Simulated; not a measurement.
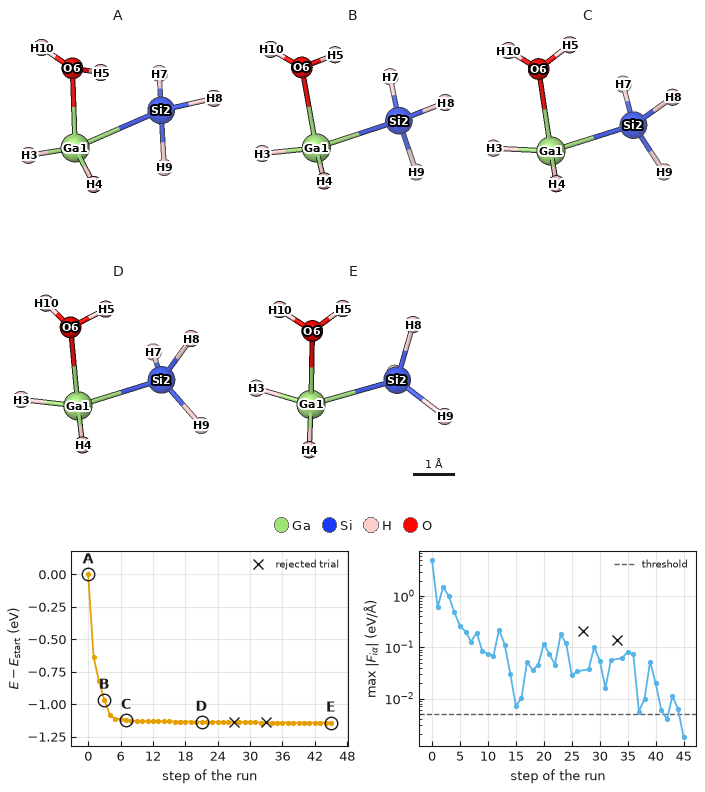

Frames of a relaxation of GaSiH₇O (started from a transition state, displaced along its imaginary mode), marked on the history of the run. Style: ball-and-stick. Shown at a tilt.

Method: RKS PBE0-D4/def2-TZVP. Set-up: force threshold 0.005 eV/Å; at most 200 steps.

Question: What happens along the run?

Answer: The largest move after the best rigid fit is that of H9, 1.26 Å. Largest moves by element: H 1.26 Å, Si 0.40 Å, Ga 0.35 Å, O 0.34 Å. Near-neighbour distances that change, for instance: Si2–H5 2.143 → 2.994 Å, Ga1–Si2 2.579 → 2.424 Å, Ga1–O6 2.047 → 2.199 Å, H5–O6 0.909 → 0.965 Å. Bond angles that change, for instance: Ga1–O6–H5 70.5° → 107.4°, Ga1–Si2–H9 82.2° → 116.0°, Ga1–Si2–H8 123.1° → 106.8°. After 43 accepted moves (45 points after the start) the energy has fallen by 1.141 eV. The largest force component goes from 5.1 to 0.0017 eV/Å. The line search rejected the trial steps at points 27, 33 of the run, counted from 0. The forces were under the threshold at step 42 (counted from 0), but the run went on from there. From step 0 to 3: H9 moves most (0.53 Å), energy −0.965 eV. From step 3 to 7: H5 moves most (0.47 Å), energy −0.155 eV. From step 7 to 21: H8 moves most (0.48 Å), energy −0.015 eV. From step 21 to 45: H8 moves most (0.57 Å), energy −0.006 eV.

Time and hardware: the PBE0-D4/def2-TZVP run behind this (10 atoms in its input) needed 2.9 min of wall time on 4 threads of Intel Xeon at 2.5 GHz. The command was `dft run in.yaml --threads 4 --pin off --events-out ev --progress --plain --max-ram 9574MiB`. The host was shared, and the program was a development build.
